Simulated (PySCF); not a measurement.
# NMR shielding calculation of C2H3ClF2

- system: C2H3ClF2 (1-Chloro-1,1-Difluoroethane)
- method: GIAO PBE0/pcSseg-1 NMR shielding, non-relativistic, gas phase (PySCF 2.14.0)

The geometry comes from this level: GFN2-xTB, MD frame at 4500 fs, 300 K. Figures and captions count atoms from 1; the log counts them from 0 in places.

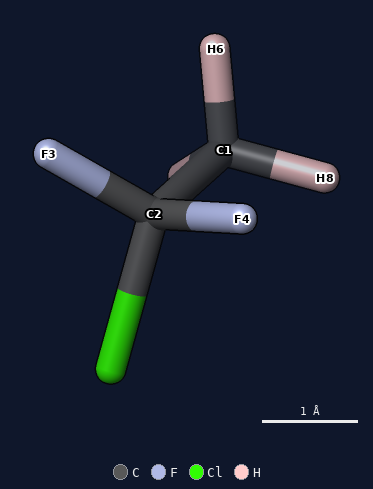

**Figure 1.** The structure as given in the input (stick view, seen at a tilt; atoms are numbered from 1 in the order of the input). Bond lengths as drawn: C–C 1.49 Å, C–Cl 1.73 Å, C–F 1.34 to 1.37 Å and C–H 1.08 to 1.10 Å.

Input file:
```
{"job": {"kind": "nmr", "xc": "PBE0", "basis": "pcSseg-1", "pop": false}, "charge": 0, "multiplicity": 1}
C      0.362713    -0.543468     0.183441
C      0.055682     0.777649     0.811140
F      0.843415     1.785097     0.426609
F      0.192708     0.526196     2.146432
Cl    -1.578020     1.291680     0.561229
H      1.446668    -0.579354     0.088802
H     -0.114101    -0.616928    -0.778754
H      0.029091    -1.335910     0.865416
```

The first line tells a small driver script what to run in PySCF; the rest is the geometry in Å.

Launched with:
```bash
OMP_NUM_THREADS=1 python <driver script> task.json out
```

Output:
```
coarse grid: 7832 points
cycle   1  E = -737.2780449443  dE =  7.006e-01  |g| = 7.662e-01  |ddm| = 2.358e+00
cycle   2  E = -737.1604785942  dE =  1.176e-01  |g| = 1.170e+00  |ddm| = 9.916e-01
cycle   3  E = -737.3845863989  dE = -2.241e-01  |g| = 6.384e-02  |ddm| = 6.054e-01
cycle   4  E = -737.3853021548  dE = -7.158e-04  |g| = 3.179e-02  |ddm| = 6.324e-02
cycle   5  E = -737.3855103707  dE = -2.082e-04  |g| = 4.895e-03  |ddm| = 2.185e-02
cycle   6  E = -737.3855145871  dE = -4.216e-06  |g| = 1.812e-03  |ddm| = 4.726e-03
final grid: 73488 points
cycle   7  E = -737.4271923315  dE = -3.464e-05  |g| = 6.497e-03  |ddm| = 1.600e-02
cycle   8  E = -737.4271870130  dE =  5.318e-06  |g| = 8.712e-03  |ddm| = 8.600e-03
cycle   9  E = -737.4271996698  dE = -1.266e-05  |g| = 8.215e-04  |ddm| = 4.747e-03
cycle  10  E = -737.4271997620  dE = -9.221e-08  |g| = 2.098e-04  |ddm| = 6.500e-04
cycle  11  E = -737.4271997709  dE = -8.867e-09  |g| = 4.895e-05  |ddm| = 1.544e-04
cycle  12  E = -737.4271997713  dE = -4.405e-10  |g| = 1.492e-05  |ddm| = 4.174e-05
```

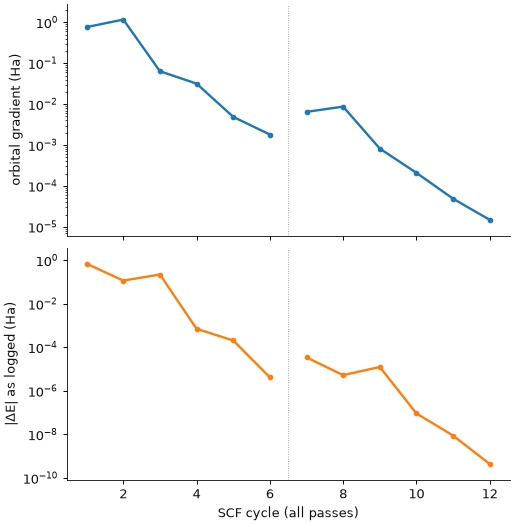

**Figure 2.** Convergence of the self-consistent field: orbital gradient and size of the energy change against the SCF cycle. The dotted line marks the change from a coarse to the final integration grid. The first 6 cycles use a coarse grid, the final grid takes over at cycle 7, and the field converges after 12 cycles in all.

```
converged SCF energy = -737.4271997713

GIAO shielding tensors (ppm)
atom      isotropic    diamagn.    paramagn.     s11        s22        s33       span
  0 C      151.850     249.806     -97.956    129.751    137.563    188.236     58.485
  1 C       51.358     241.845    -190.487     44.363     51.398     58.314     13.951
  2 F      239.624     472.414    -232.789    169.126    241.744    308.003    138.878
  3 F      216.937     472.926    -255.989    123.979    231.718    295.113    171.134
  4 Cl     631.841    1146.146    -514.305    388.148    483.438   1023.936    635.788
  5 H       29.405      28.981       0.424     25.928     27.353     34.935      9.007
  6 H       29.866      29.695       0.171     25.812     28.833     34.952      9.140
  7 H       28.973      28.837       0.136     25.485     27.688     33.744      8.259
```

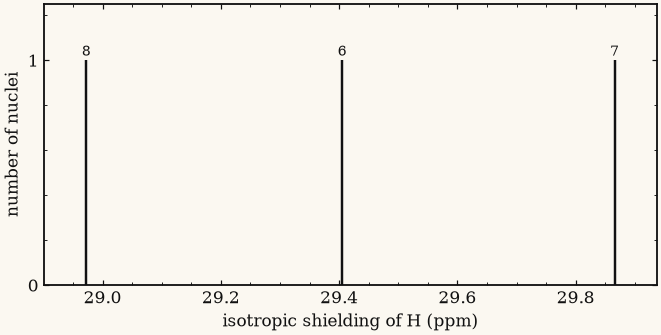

**Figure 3.** Isotropic shieldings of the hydrogen nuclei in this fixed geometry, labelled by atom number; shielding grows to the right, so chemical shift grows to the left. The least shielded is H8 (29.0 ppm), the most shielded H7 (29.9 ppm).

Key numbers:

- outcome: converged
- total energy: −737.427200 hartree
- HOMO: −9.39 eV
- LUMO: 1.01 eV
- dipole moment: 2.07 D
- isotropic shielding, C: 51.4 to 151.9 ppm
- isotropic shielding, F: 216.9 to 239.6 ppm
- isotropic shielding, Cl: 631.8 ppm
- isotropic shielding, H: 29.0 to 29.9 ppm
- hardware: 1 CPU thread, shared host
- wall time: 4 s
- peak memory: 0.5 GiB

Hardware: one thread of Intel Xeon Platinum 8581C. The machine was shared with other jobs.
